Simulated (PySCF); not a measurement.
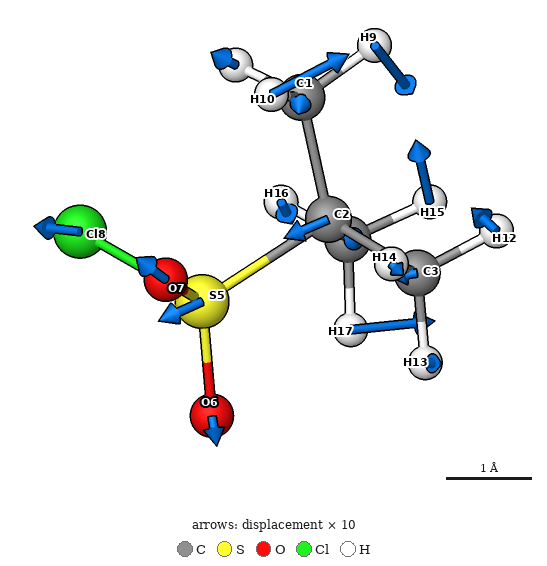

A relaxation of C4H9ClO2S. The starting structure is drawn; blue arrows show the displacements, 10 times their true length. The two geometries are superimposed by the best rigid fit.

The picture is a ball-and-stick view, seen at a tilt.

The start comes from GFN2-xTB. Its atoms were then displaced at random by about 0.01 Å.

These are results of PBE0-D3(BJ)/def2-SVP geometry optimisation, gas phase in PySCF 2.14.0, density-fitted response routines, not measurements. 

**Atoms of which element are displaced furthest, and by how much?**

Hydrogen: up to 0.13 Å, against 0.07 Å for chlorine.

**Describe the change and its energy.**

An H atom moves most after the best rigid fit: 0.13 Å. By element the largest moves are H 0.13 Å, Cl 0.07 Å, S 0.06 Å, C 0.06 Å, O 0.06 Å. Some distances before and after: Cl–S 2.064 → 2.116 Å, C–H 1.065 → 1.101 Å, O–S 1.425 → 1.449 Å, C–H 1.119 → 1.099 Å. Among the angles between lasting bonds that change: C–C–H 107.8° → 111.2°, C–C–H 111.8° → 108.5°, C–C–S 105.0° → 108.2°. After 10 geometry steps the energy has fallen by 22.3 kJ/mol.

Cost: the PBE0-D3(BJ)/def2-SVP geometry optimisation behind this (17 atoms in its input) needed 2.8 min of wall time on one thread of Arm Neoverse V1, with a peak memory of 0.71 GiB. The host was shared with other jobs, which can slow a run.
